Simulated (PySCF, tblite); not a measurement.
# C2H5NS: diradical character

Wanted: diradical character for C2H5NS (`CS[C]N`).

Programs: tblite 0.8.0 and PySCF 2.14.0, with routines of our own; each step states its level. All values are computed. Atoms count from 0.

## 1. The starting structure

9 atoms, charge 0, high-spin multiplicity 3; geometry from: distance geometry.

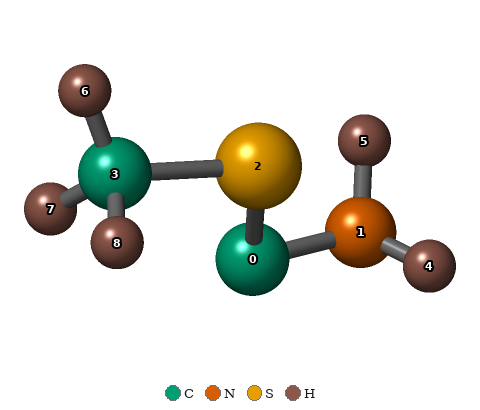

The starting geometry (carbon teal, nitrogen orange, sulfur amber, hydrogen brown).

## 2. Optimising the geometry with GFN2-xTB, multiplicity 3

Job settings and geometry (Å):

```
{"job": {"kind": "relax", "method": "GFN2-xTB"}, "charge": 0, "multiplicity": 3}
C      1.033000     0.175300    -0.693900
N      2.284700     0.606900    -0.088000
S     -0.085900    -0.151000     0.707700
C     -1.732400    -0.369300     0.019800
H      2.674400    -0.231900     0.389000
H      2.028400     1.346300     0.591000
H     -2.544200     0.038100     0.637800
H     -1.737600     0.047000    -1.020400
H     -1.920300    -1.461300    -0.115800
```

The run is started by

```
> OMP_NUM_THREADS=1 python exch_run.py task.json out
```

The driver reads the jobs from task.json and runs them one after another.

Output:

```text
step      E/eV     max force
  0    -348.06941    2.859
  1    -348.32816    1.660
  2    -348.45719    1.121
  3    -348.51726    0.988
  4    -348.64146    1.534
  5    -348.70385    1.221
  6    -348.77536    0.769
  7    -348.81525    0.713
  8    -348.87141    0.680
  9    -348.92212    0.592
 10    -348.95728    0.507
 11    -348.97045    0.431
 12    -348.97923    0.394
 13    -348.98780    0.354
 14    -348.99737    0.420
 15    -349.00622    0.363
 16    -349.01206    0.195
 17    -349.01677    0.195
 18    -349.02148    0.231
 19    -349.02679    0.350
 20    -349.03375    0.351
 21    -349.04338    0.224
 22    -349.04794    0.200
 23    -349.05115    0.144
 24    -349.05321    0.132
 25    -349.05425    0.078
 26    -349.05467    0.041
 27    -349.05487    0.039
 28    -349.05504    0.041
 29    -349.05519    0.043
 30    -349.05537    0.043
 31    -349.05561    0.062
 32    -349.05594    0.072
 33    -349.05632    0.070
 34    -349.05674    0.064
 35    -349.05731    0.086
 36    -349.05834    0.117
 37    -349.06025    0.153
 38    -349.06255    0.271
 39    -349.06672    0.211
 40    -349.06819    0.642
 41    -349.08180    0.336
 42    -349.09718    0.515
 43    -349.08783    1.201
 44    -349.11448    0.641
 45    -349.12103    0.490
 46    -349.13159    0.339
 47    -349.13782    0.352
 48    -349.14345    0.174
 49    -349.14786    0.122
 50    -349.14937    0.089
 51    -349.15054    0.086
 52    -349.15101    0.069
 53    -349.15135    0.061
 54    -349.15153    0.044
 55    -349.15176    0.039
 56    -349.15193    0.036
 57    -349.15213    0.036
 58    -349.15234    0.043
 59    -349.15270    0.060
 60    -349.15332    0.079
 61    -349.15437    0.088
 62    -349.15562    0.086
 63    -349.15677    0.102
 64    -349.15778    0.052
 65    -349.15808    0.067
 66    -349.15833    0.041
 67    -349.15845    0.033
 68    -349.15853    0.039
 69    -349.15857    0.022
 70    -349.15864    0.015
```

The steps of the relaxation: (not every step is listed)

| step | energy from step 0 (eV) | largest force (eV/Å) |
| --- | --- | --- |
| 0 | 0.0000 | 2.8588 |
| 1 | -0.2588 | 1.6601 |
| 2 | -0.3878 | 1.1206 |
| 3 | -0.4479 | 0.9880 |
| 4 | -0.5720 | 1.5336 |
| 5 | -0.6344 | 1.2206 |
| 6 | -0.7059 | 0.7690 |
| 7 | -0.7458 | 0.7132 |
| 8 | -0.8020 | 0.6796 |
| 13 | -0.9184 | 0.3540 |
| 18 | -0.9521 | 0.2312 |
| 23 | -0.9817 | 0.1439 |
| 28 | -0.9856 | 0.0415 |
| 33 | -0.9869 | 0.0703 |
| 38 | -0.9931 | 0.2706 |
| 43 | -1.0184 | 1.2007 |
| 48 | -1.0740 | 0.1739 |
| 53 | -1.0819 | 0.0612 |
| 58 | -1.0829 | 0.0434 |
| 63 | -1.0874 | 0.1021 |
| 65 | -1.0887 | 0.0667 |
| 66 | -1.0889 | 0.0413 |
| 67 | -1.0890 | 0.0329 |
| 68 | -1.0891 | 0.0388 |
| 69 | -1.0892 | 0.0224 |
| 70 | -1.0892 | 0.0153 |

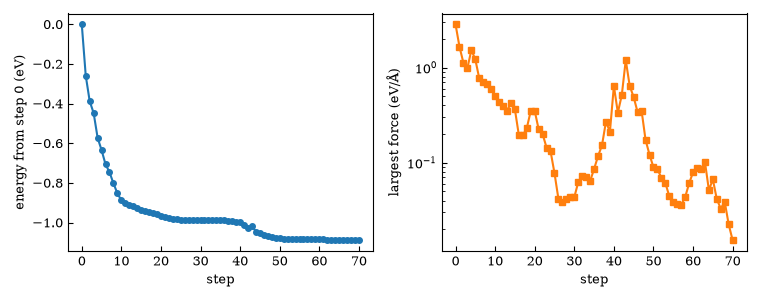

Energy and force, step by step.

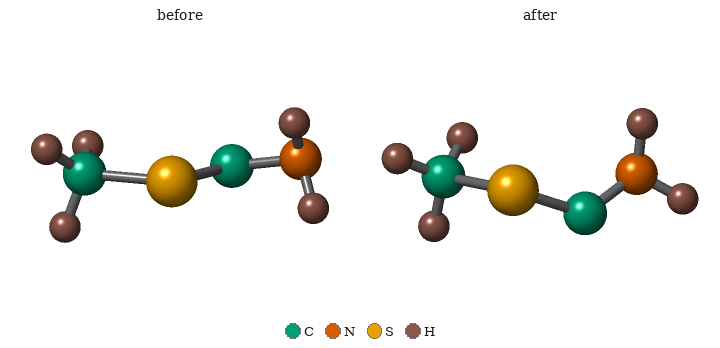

The geometry before (left) and after (right).

Close pairs (by a distance rule), those that changed most:

| bond | before (Å) | after (Å) | change (Å) |
| --- | --- | --- | --- |
| C0–S2 | 1.823 | 1.646 | -0.177 |
| S2–C3 | 1.798 | 1.894 | +0.097 |
| C0–N1 | 1.456 | 1.361 | -0.095 |
| C3–H7 | 1.120 | 1.083 | -0.038 |
| C3–H8 | 1.116 | 1.083 | -0.033 |
| N1–H4 | 1.041 | 1.011 | -0.030 |
| N1–H5 | 1.036 | 1.016 | -0.020 |
| C3–H6 | 1.099 | 1.083 | -0.016 |

The next job starts from the end point, and lists it.

## 3. Geometry optimisation at PBE0-D3(BJ)/def2-SVP, multiplicity 3

Job settings and geometry (Å):

```
{"job": {"kind": "geom", "xc": "PBE0", "basis": "def2-SVP", "d3": "d3bj", "grid": 1, "mult": 3}, "charge": 0, "multiplicity": 3}
C      1.089676    -0.445800     0.522928
N      1.943822     0.396133    -0.120307
S     -0.364922    -0.161775     1.239831
C     -1.679343    -0.290992    -0.118102
H      2.895677     0.064299    -0.195818
H      1.878942     1.388853     0.087557
H     -2.621091    -0.044542     0.355681
H     -1.432713     0.413476    -0.902681
H     -1.682825    -1.307564    -0.492249
```

Output:

```text
step   0  E = -531.52218298  max force = 0.017987
step   1  E = -531.52367578  max force = 0.008121
step   2  E = -531.52439092  max force = 0.003506
step   3  E = -531.52502790  max force = 0.007646
step   4  E = -531.52575809  max force = 0.007836
step   5  E = -531.52622356  max force = 0.003791
step   6  E = -531.52645547  max force = 0.001416
step   7  E = -531.52648669  max force = 0.000707
step   8  E = -531.52650023  max force = 0.000320
optimisation converged
```

It took 28 s on 1 thread of Intel Xeon Platinum 8488C, shared host; peak memory 0.34 GiB.

Step by step:

| step | energy from step 0 (eV) | largest force component (eV/Å) |
| --- | --- | --- |
| 0 | 0.0000 | 0.9249 |
| 1 | -0.0406 | 0.4176 |
| 2 | -0.0601 | 0.1803 |
| 3 | -0.0774 | 0.3932 |
| 4 | -0.0973 | 0.4029 |
| 5 | -0.1099 | 0.1949 |
| 6 | -0.1163 | 0.0728 |
| 7 | -0.1171 | 0.0364 |
| 8 | -0.1175 | 0.0165 |

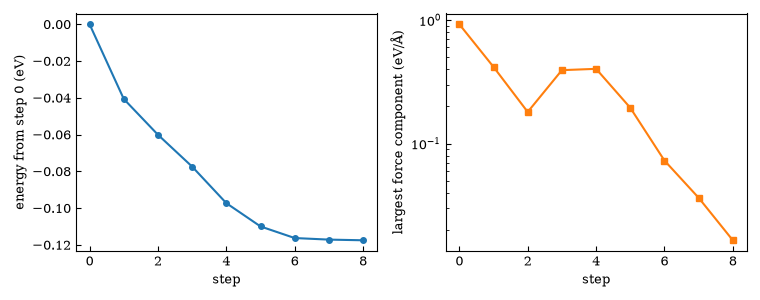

Energy and largest force along the relaxation.

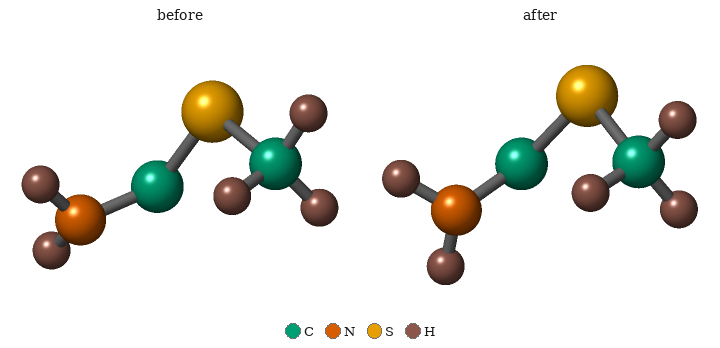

The geometry before (left) and after (right).

Close pairs (by a distance rule), those that changed most:

| bond | before (Å) | after (Å) | change (Å) |
| --- | --- | --- | --- |
| S2–C3 | 1.894 | 1.828 | -0.067 |
| C0–S2 | 1.646 | 1.699 | +0.052 |
| C3–H6 | 1.083 | 1.100 | +0.017 |
| C3–H7 | 1.083 | 1.099 | +0.016 |
| C3–H8 | 1.083 | 1.099 | +0.016 |
| C0–N1 | 1.361 | 1.370 | +0.009 |
| N1–H5 | 1.016 | 1.022 | +0.005 |
| N1–H4 | 1.011 | 1.016 | +0.005 |

The final coordinates are the input of the step that follows.

| at the end point | value |
| --- | --- |
| point group (found at 0.08 Å tolerance) | C1 |
| dipole moment (D) | n/a |
| ⟨S²⟩ | 2.008 |

## 4. Geometry optimisation at PBE0-D3(BJ)/def2-SVP, multiplicity 1 (broken symmetry allowed)

Job settings and geometry (Å):

```
{"job": {"kind": "geom", "xc": "PBE0", "basis": "def2-SVP", "d3": "d3bj", "grid": 1, "mult": 1, "from_first": true, "bs": true}, "charge": 0, "multiplicity": 1}
C      1.078250    -0.317592     0.805908
N      1.735781     0.455060    -0.114043
S     -0.504757    -0.144943     1.397618
C     -1.541538    -0.302683    -0.099231
H      2.421612    -0.039557    -0.677150
H      2.106100     1.347250     0.218922
H     -2.578932    -0.100864     0.205061
H     -1.222185     0.434608    -0.849309
H     -1.467108    -1.319191    -0.510935
```

Output:

```text
step   0  E = -531.51666727  max force = 0.016770
step   1  E = -531.52423894  max force = 0.019227
step   2  E = -531.53727729  max force = 0.017557
step   3  E = -531.55820952  max force = 0.017714
step   4  E = -531.57638430  max force = 0.026349
step   5  E = -531.58055936  max force = 0.017238
step   6  E = -531.58408643  max force = 0.012202
step   7  E = -531.58476359  max force = 0.008311
step   8  E = -531.58503943  max force = 0.004597
step   9  E = -531.58510928  max force = 0.001800
step  10  E = -531.58512191  max force = 0.000263
optimisation converged
```

Wall time 39 s (1 thread of Intel Xeon Platinum 8488C, shared host); peak memory 0.35 GiB.

Along the way:

| step | energy from step 0 (eV) | largest force component (eV/Å) |
| --- | --- | --- |
| 0 | 0.0000 | 0.8623 |
| 1 | -0.2060 | 0.9887 |
| 2 | -0.5608 | 0.9028 |
| 3 | -1.1304 | 0.9109 |
| 4 | -1.6250 | 1.3549 |
| 5 | -1.7386 | 0.8864 |
| 6 | -1.8346 | 0.6275 |
| 7 | -1.8530 | 0.4274 |
| 8 | -1.8605 | 0.2364 |
| 9 | -1.8624 | 0.0926 |
| 10 | -1.8627 | 0.0135 |

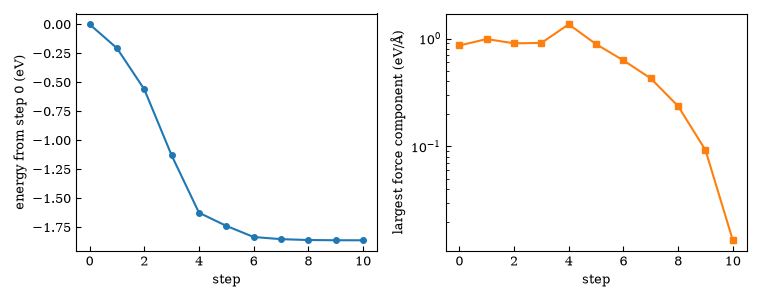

Energy and largest force along the relaxation.

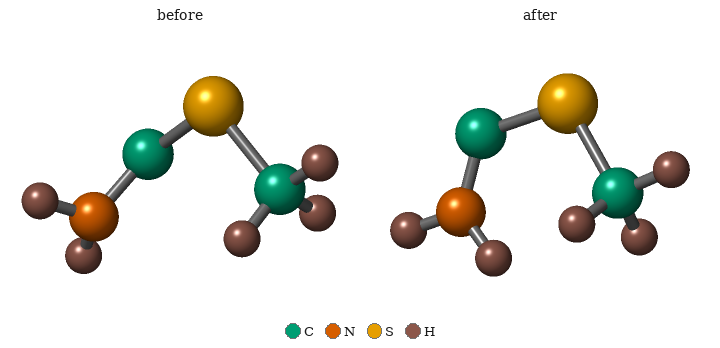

Before and after, at one scale.

Distances of close pairs at the start and the end, largest changes first:

| bond | before (Å) | after (Å) | change (Å) |
| --- | --- | --- | --- |
| C0–N1 | 1.370 | 1.316 | -0.053 |
| C0–S2 | 1.699 | 1.687 | -0.011 |
| S2–C3 | 1.828 | 1.832 | +0.005 |
| N1–H5 | 1.022 | 1.024 | +0.002 |
| C3–H7 | 1.099 | 1.101 | +0.002 |
| C3–H8 | 1.099 | 1.101 | +0.002 |
| N1–H4 | 1.016 | 1.014 | -0.001 |
| C3–H6 | 1.100 | 1.098 | -0.001 |

The end geometry:

```xyz
9
charge 0, multiplicity 1
C     1.2192   -0.0352    1.2131
N     1.6190    0.2182   -0.0150
S    -0.4246   -0.2967    1.4904
C    -1.3436   -0.1513   -0.0883
H     2.6060    0.3785   -0.1860
H     1.0223    0.2702   -0.8458
H    -2.4085   -0.2620    0.1572
H    -1.1987    0.8369   -0.5524
H    -1.0639   -0.9465   -0.7963
```

| at the end point | value |
| --- | --- |
| dipole moment (D) | n/a |
| ⟨S²⟩ | 0.000 |

## 5. Diradical character: CASSCF and SC-NEVPT2/def2-SVP (2,2), geometry of multiplicity 3

The job, as its differences from that of step 4:

```diff
@@ -1,2 +1,2 @@
-{"job": {"kind": "geom", "xc": "PBE0", "basis": "def2-SVP", "d3": "d3bj", "grid": 1, "mult": 1, "from_first": true, "bs": true}, "charge": 0, "multiplicity": 1}
+{"job": {"kind": "cas", "basis": "def2-SVP", "active": "magnetic"}, "charge": 0, "high_spin_multiplicity": 3}
 C      1.078250    -0.317592     0.805908
```

Level: CASSCF and SC-NEVPT2/def2-SVP spin states, gas phase.

Output:

```text
start orbitals: natural orbitals of the high-spin HF determinant (converged)
active space: 2 electrons in 2 orbitals, 19 closed; orbitals optimised for multiplicities 3 1
macro   0  E = -530.2724252451  dE =  0.000e+00  |g| = 1.601e-01
macro   1  E = -530.2754928477  dE = -3.068e-03  |g| = 4.002e-02
macro   2  E = -530.2759049864  dE = -4.121e-04  |g| = 1.568e-02
macro   3  E = -530.2759526478  dE = -4.766e-05  |g| = 6.868e-03
macro   4  E = -530.2759635729  dE = -1.093e-05  |g| = 2.632e-03
macro   5  E = -530.2759646799  dE = -1.107e-06  |g| = 1.052e-03
macro   6  E = -530.2759649033  dE = -2.234e-07  |g| = 3.429e-04
macro   7  E = -530.2759649375  dE = -3.415e-08  |g| = 1.366e-04
CASSCF converged, mean energy = -530.2759649375
2S+1 = 3  root 0  E(CAS) = -530.29123834  E(NEVPT2) = -530.83508110  occupations 1.000 1.000
2S+1 = 1  root 0  E(CAS) = -530.26069153  E(NEVPT2) = -530.80824436  occupations 1.758 0.242
2S+1 = 1  root 1  E(CAS) = -530.20487121  E(NEVPT2) = -530.77954536  occupations 1.141 0.859
2S+1 = 1  root 2  E(CAS) = -530.12710998  E(NEVPT2) = -530.71652522  occupations 1.766 0.234
D(spin-spin) = 0.5532 cm-1, E/D = 0.172
D(spin-orbit) = 0.0758 cm-1, D(total) = 0.6070 cm-1, E/D = 0.149
```

Run time: 1.9 s. Hardware: 1 thread of Intel Xeon Platinum 8488C, shared host; peak memory 0.35 GiB.

In short:

| quantity | value |
| --- | --- |
| J (CASSCF) | 3352 cm⁻¹ |
| J (NEVPT2) | 2945 cm⁻¹ |
| low less high spin (NEVPT2) | 16.8 kcal/mol |
| diradical index y0 | 0.24 |
| zero-field D | 0.607 cm⁻¹ |

Mulliken spin populations of the high-spin state:

| atom | value (e) |
| --- | --- |
| C0 | 1.70 |
| N1 | 0.11 |
| S2 | 0.12 |
| C3 | 0.03 |
| H4 | 0.01 |
| H5 | 0.03 |
| H6 | 0.00 |
| H7 | 0.00 |
| H8 | 0.01 |

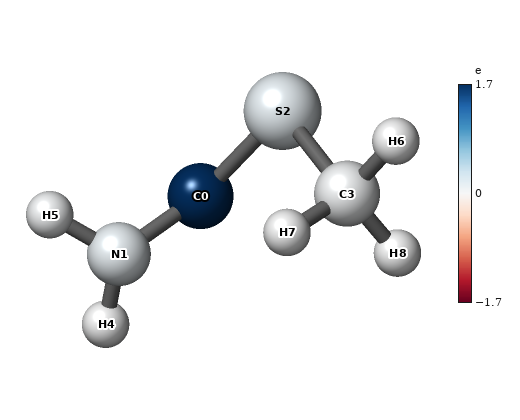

Mulliken spin populations of the high-spin state, as colours on the atoms.

## 6. Diradical character: CASSCF and SC-NEVPT2/def2-SVP (2,2), geometry of multiplicity 3

The job, as its differences from that of step 5:

```diff
@@ -1,2 +1,2 @@
-{"job": {"kind": "cas", "basis": "def2-SVP", "active": "magnetic"}, "charge": 0, "high_spin_multiplicity": 3}
+{"job": {"kind": "cas", "basis": "def2-SVP", "active": "natural", "max": 6, "thr": 0.006, "orbitals": "low"}, "charge": 0, "high_spin_multiplicity": 3}
 C      1.078250    -0.317592     0.805908
```

With the program's defaults for keys left out, this is: CASSCF and SC-NEVPT2/def2-SVP spin states, gas phase.

Output:

```text
start orbitals: natural orbitals of the high-spin HF determinant (converged)
active space: 2 electrons in 2 orbitals, 19 closed; orbitals optimised for multiplicities 1
macro   0  E = -530.2507183387  dE =  0.000e+00  |g| = 3.195e-01
macro   1  E = -530.2624347436  dE = -1.172e-02  |g| = 7.325e-02
macro   2  E = -530.2643614175  dE = -1.927e-03  |g| = 4.001e-02
macro   3  E = -530.2650746321  dE = -7.132e-04  |g| = 2.393e-02
macro   4  E = -530.2654402435  dE = -3.656e-04  |g| = 1.721e-02
macro   5  E = -530.2657225910  dE = -2.823e-04  |g| = 1.645e-02
macro   6  E = -530.2659096430  dE = -1.871e-04  |g| = 1.311e-02
macro   7  E = -530.2659954701  dE = -8.583e-05  |g| = 7.834e-03
macro   8  E = -530.2660251146  dE = -2.964e-05  |g| = 4.087e-03
macro   9  E = -530.2660365276  dE = -1.141e-05  |g| = 2.678e-03
macro  10  E = -530.2660412338  dE = -4.706e-06  |g| = 2.110e-03
macro  11  E = -530.2660438166  dE = -2.583e-06  |g| = 1.448e-03
macro  12  E = -530.2660451088  dE = -1.292e-06  |g| = 1.070e-03
macro  13  E = -530.2660458340  dE = -7.253e-07  |g| = 9.126e-04
macro  14  E = -530.2660463365  dE = -5.024e-07  |g| = 6.951e-04
macro  15  E = -530.2660466102  dE = -2.737e-07  |g| = 4.483e-04
macro  16  E = -530.2660468585  dE = -2.484e-07  |g| = 3.128e-04
macro  17  E = -530.2660469142  dE = -5.567e-08  |g| = 2.610e-04
CASSCF converged, mean energy = -530.2660469142
2S+1 = 3  root 0  E(CAS) = -530.21048594  E(NEVPT2) = -530.79134300  occupations 1.000 1.000
2S+1 = 1  root 0  E(CAS) = -530.26604691  E(NEVPT2) = -530.80287679  occupations 1.903 0.097
2S+1 = 1  root 1  E(CAS) = -530.04897130  E(NEVPT2) = -530.74062498  occupations 1.035 0.965
2S+1 = 1  root 2  E(CAS) = -529.88992119  E(NEVPT2) = -530.63397408  occupations 1.903 0.097
D(spin-spin) = -0.8309 cm-1, E/D = 0.213
D(spin-orbit) = -0.0806 cm-1, D(total) = -0.7970 cm-1, E/D = 0.176
```

Run time: 1.3 s. Hardware: 1 thread of Intel Xeon Platinum 8488C, shared host; peak memory 0.35 GiB.

J and the spin gap of this run are not to be taken as properties: the orbitals were optimised for multiplicity 1 alone, so the other state lies too high.

(Continued in part 2 of 4.)
